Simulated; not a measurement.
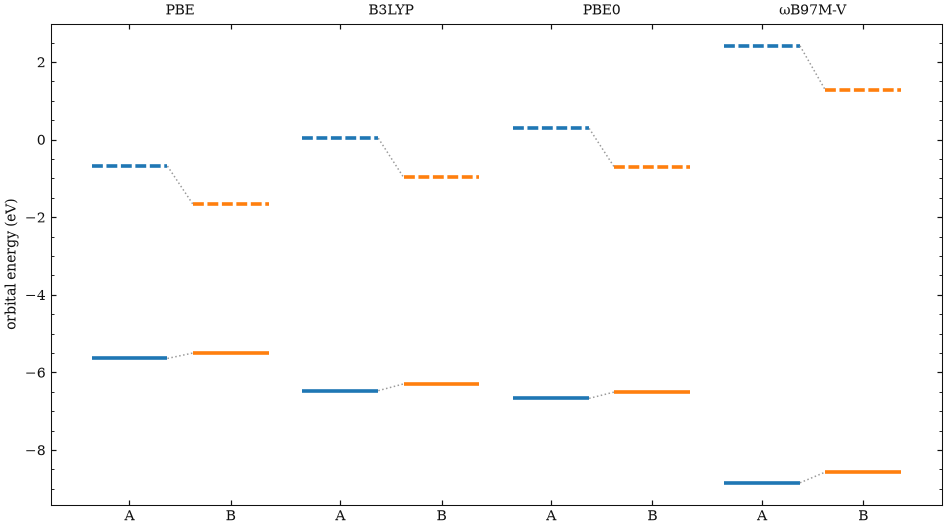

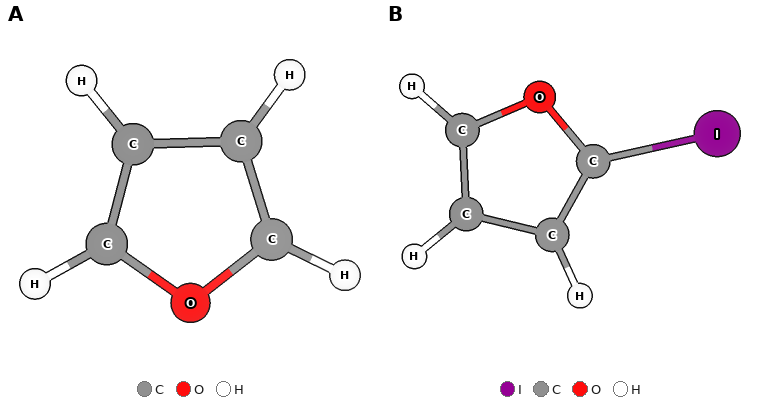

One change: A, C₄H₄O (SMILES c1ccoc1), becomes B, C₄H₃IO (SMILES Ic1ccco1). H on C is replaced by I. HOMO (solid) and LUMO (dashed) computed in def2-TZVPP at PBE0-D4/def2-TZVP geometries, both minima by their frequencies, gas phase. Empty levels above zero depend strongly on the basis.

Question: What does the change do to HOMO and LUMO?

Answer: PBE: the HOMO rises by 0.14 eV, the LUMO falls by 0.98 eV, and the separation goes from 4.96 to 3.84 eV. B3LYP: the HOMO rises by 0.17 eV, the LUMO falls by 1.01 eV, and the separation goes from 6.51 to 5.32 eV. PBE0: the HOMO rises by 0.16 eV, the LUMO falls by 1.00 eV, and the separation goes from 6.96 to 5.79 eV. ωB97M-V: the HOMO rises by 0.28 eV, the LUMO falls by 1.14 eV, and the separation goes from 11.26 to 9.85 eV.

Question: Do the functionals agree on the effect?

Answer: They agree on the direction for both levels; the HOMO shift lies between 0.14 and 0.28 eV and the LUMO shift between −1.14 and −0.98 eV, while the separations themselves differ by up to 6.3 eV between functionals.

Caveats: core potentials past krypton; spin-orbit coupling is left out, and with I it can shift these values.
